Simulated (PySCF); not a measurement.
# HBS (hydrogen boron sulfide): M06-2X/def2-TZVPPD

Aim: the energy change on altering one bond length of HBS (hydrogen boron sulfide) at M06-2X/def2-TZVPPD, from 2 runs. The job is set up through a Python script.

Program for the calculation: PySCF 2.14.0.

1 further run of the same task is left out (set aside as unsound or not needed). Runs told in other sessions of the task aren't counted.

### Step 1. The structure to begin with

HBS has 3 atoms, charge 0, and is taken as a singlet. SMILES: `B=S`. The coordinates come from a GFN2-xTB relaxation.

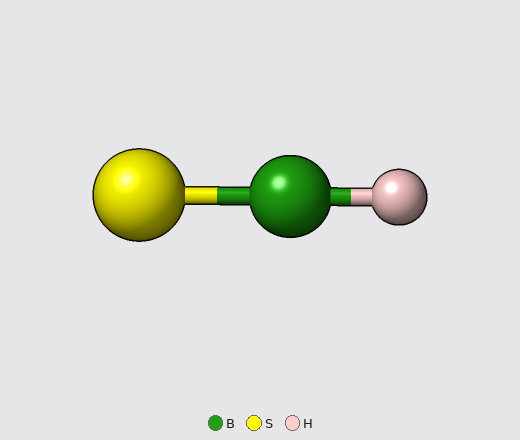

Viewed from a chosen angle; boron green, sulfur yellow, hydrogen pink.

### Step 2. A single-point energy at M06-2X/def2-TZVPPD

job.py

```python
from pyscf import gto, dft

molecule = gto.Mole()
molecule.atom = [
    ('B', (-0.041030, -0.016100, 0.142540)),
    ('S', (0.395320, 0.146510, -1.379660)),
    ('H', (-0.354300, -0.130410, 1.237110)),
]
molecule.charge = 0
molecule.max_memory = 1860
molecule.verbose = 3
molecule.spin = 0
molecule.basis = 'def2-tzvppd'
molecule.build()

mf = dft.RKS(molecule, xc='m06-2x')
mf.grids.level = 5
mf.conv_tol = 1e-10
mf.kernel()
if not mf.converged:
    mf = mf.newton().run(mf.mo_coeff, mf.mo_occ)

e_final = mf.e_tot
print('E(%s) = %.9f' % ('M06-2X', e_final))
```

Started as:

```console
$ OMP_NUM_THREADS=1 python job.py
```

Log:

```text
converged SCF energy = -423.641656992457
E(M06-2X) = -423.641656992
```

It took 18 s on 1 thread of Arm Neoverse V1, shared host; peak memory 0.56 GiB.

### Step 3. The distorted shape

job.py

```python
from pyscf import gto, dft

mol = gto.M(
    atom='''
B      0.011276     0.001982    -0.040945
S      0.835858     0.309271    -2.917486
H     -0.669530    -0.246439     2.337799
''',
    max_memory=1860,
    verbose=3,
    unit='bohr',
    basis='def2-tzvppd',
)

myscf = dft.RKS(mol, xc='m06-2x')
myscf.conv_tol = 1e-10
myscf.grids.level = 5
myscf.kernel()
if not myscf.converged:
    myscf = myscf.newton().run(myscf.mo_coeff, myscf.mo_occ)

e_tot = myscf.e_tot
print(f'total energy: {e_tot:.8f} hartree')
```

Started as:

```console
$ OMP_NUM_THREADS=1 python job.py
```

Log:

```text
converged SCF energy = -423.633345338722
total energy: -423.63334534 hartree
```

Wall time 18 s (1 thread of Arm Neoverse V1, shared host); peak memory 0.56 GiB.

### Step 4. Outcome

Level: M06-2X/def2-TZVPPD.

| quantity | value |
| --- | --- |
| first shape: total energy | -423.64166 Eh |
| first shape: dipole moment | 1.47 D |
| first shape: HOMO energy | -9.64 eV |
| first shape: LUMO energy | -0.35 eV |
| first shape: HOMO–LUMO gap | 9.28 eV |
| distorted shape: total energy | -423.63335 Eh |
| distorted shape: dipole moment | 1.40 D |
| distorted shape: HOMO energy | -9.68 eV |
| distorted shape: LUMO energy | -0.37 eV |
| distorted shape: HOMO–LUMO gap | 9.31 eV |
| energy change with the B1–H3 bond stretched from 1.144 to 1.316 Å | 0.226 eV |

**Reading.** With the B1–H3 bond stretched from 1.144 to 1.316 Å the energy rises by 0.23 eV (5.2 kcal/mol). The first shape isn't relaxed at this level, so the change isn't measured from a minimum. Mulliken charges (first shape) run from -0.26 on S2 to +0.18 on B1; in a basis this large or diffuse they mean little.
